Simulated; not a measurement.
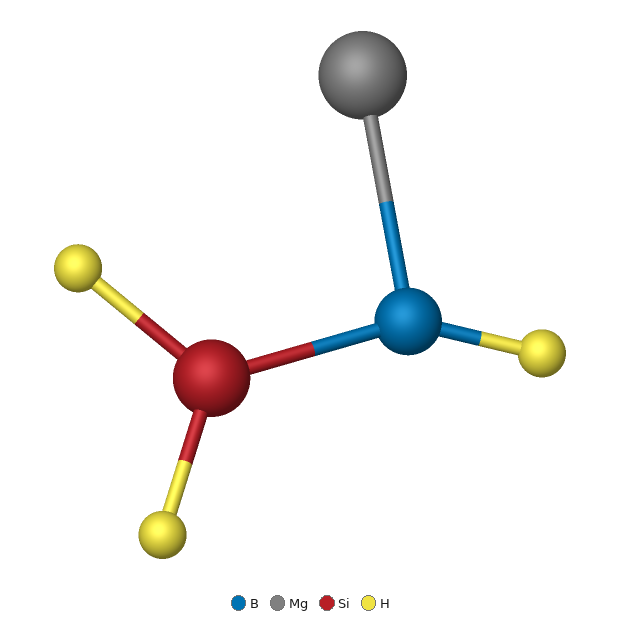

The geometry was computed by an optimisation with PBE-D4/def2-SVP. No frequency run is at hand to confirm it as a minimum.

Identify the structure.

Formula BH₃MgSi. The point group is Cs. All atoms lie on one plane. Coordination: 1 B trigonal planar; 1 Si trigonal planar.

Run time: the run behind this (6 atoms in its input) needed 8.1 s on 2 threads of Arm Neoverse V1. The host was shared, so the time is rough. The program was a development build.
